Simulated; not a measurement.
# Where in k electrons pass: Σ3(111) grain boundary in fcc Ag with Zr (substitutional)

Electrons pass Σ3(111) grain boundary in fcc Ag with Zr (substitutional) along the stacking direction (PBE). Each point is one wave vector in the plane, which is kept on the way through; one spin is counted, at the Fermi level. The mesh has 24 × 24 points. The cell repeats in the plane, so there is one such atom to every 14 Å².

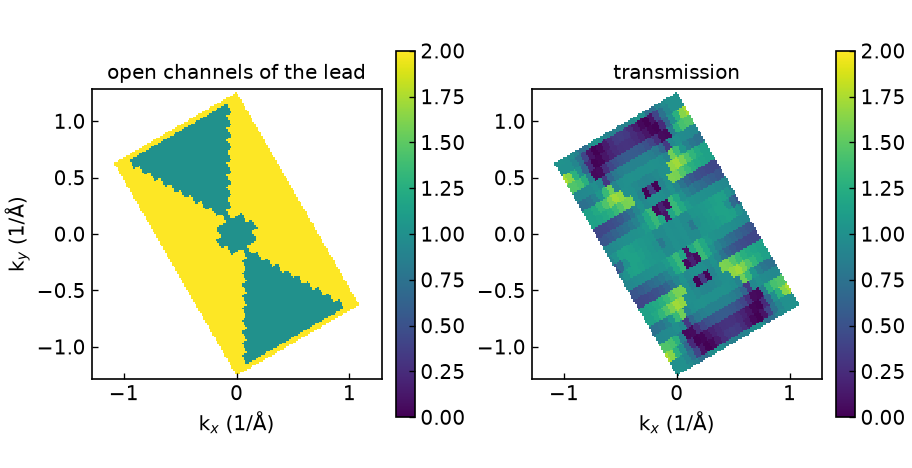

Averaged over the zone the lead offers 1.62 channels a cell and 0.86 passes, 53 %.

Values given without a source come from calculations.

The run (SCF and transmission, PBE, ZrAg37, 38 atoms, k-mesh 10×10×1, cutoff 420 eV) took 25 min on 4 threads of Arm Neoverse V1, shared host.
